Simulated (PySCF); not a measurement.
```xyz
18

F    -3.2247    1.3401    0.3258
C    -2.5296    0.3508   -0.2524
F    -3.3789   -0.6727   -0.4410
F    -2.1689    0.7855   -1.4763
Si   -0.9637   -0.1566    0.7644
C     0.0604   -1.3817   -0.2675
C     1.5477   -1.0063   -0.1664
C     1.7885    0.4872   -0.4323
Si    0.6802    1.5065    0.7358
H    -1.4520   -0.6814    2.0724
H    -0.1183   -2.4289    0.0207
H    -0.2813   -1.2753   -1.3123
H     2.1411   -1.6193   -0.8660
H     1.9209   -1.2607    0.8424
H     1.5014    0.7363   -1.4692
H     2.8527    0.7498   -0.3249
H     0.2722    2.8322    0.1847
H     1.3218    1.7019    2.0733
```

Geometry: PBE0-D3(BJ)/def2-SVP.

Level of theory: B3LYP/def2-SVPD, SCF density, gas phase in PySCF 2.14.0.

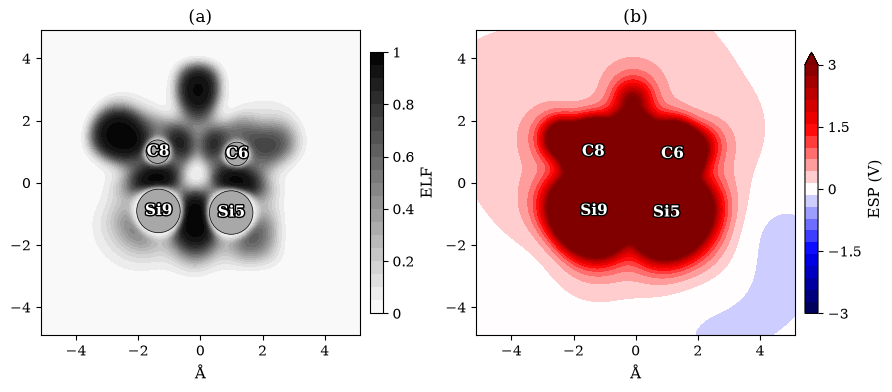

C4H9F3Si2. (a) ELF; (b) molecular electrostatic potential on the plane of atoms Si5, Si9 and C8. Grey discs cover the atomic cores in the ELF map.

> What does the map show?

The plane passes through Si and C nuclei. C–Si (1.90 Å): the ELF peaks at about 0.95 between the atoms, as expected for localised, covalent bonding. Si–Si (2.34 Å): the ELF peaks at about 1 between the atoms (localised, covalent bonding). The potential has no marked negative region in this plane.

The TDDFT B3LYP/def2-SVPD run behind this (18 atoms in its input) took 10 min (wall time) on one thread of Intel Xeon at 2.5 GHz, with a peak memory of 1.2 GiB. The host was shared with other jobs, which can slow a run.
